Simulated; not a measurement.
# SnSeS: electron bands

A single layer of SnSeS with a hexagonal cell, 3.1 Å from its lowest to its highest nuclei, with a = 3.748 Å in the plane. The bands below were computed with PBE (a plane-wave cutoff of 420 eV and 6 × 6 × 1 k-points). Dots are the computed points. Zero is the top of the valence band.

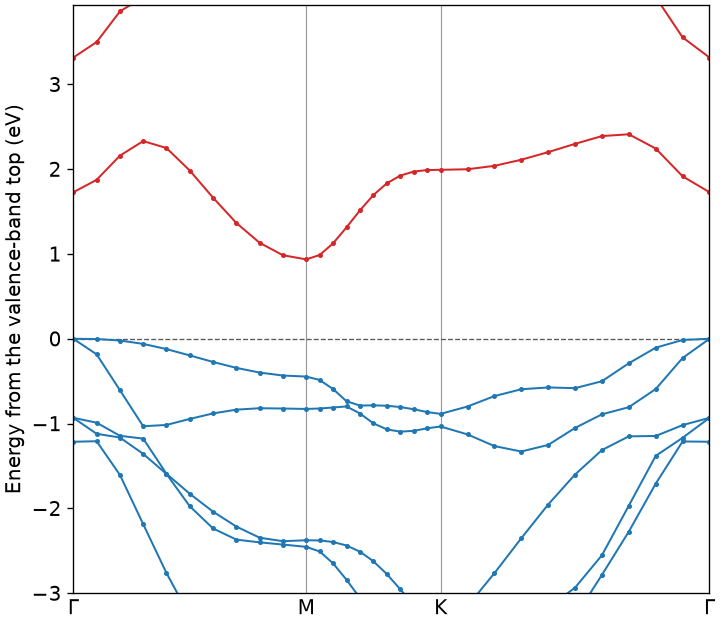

Along this path the valence-band top lies at Γ and the conduction-band bottom at M. That makes an indirect gap of 0.94 eV. Vertical transitions start at 1.38 eV, at M. PBE as a rule gives too small a gap, so the measured one is probably larger. Spin–orbit coupling is left out.

Measured cost: 4.1 s on 4 threads of Arm Neoverse V2, shared host (SCF and bands, PBE, SnSeS, 3 atoms, k-mesh 6×6×1, cutoff 420 eV).
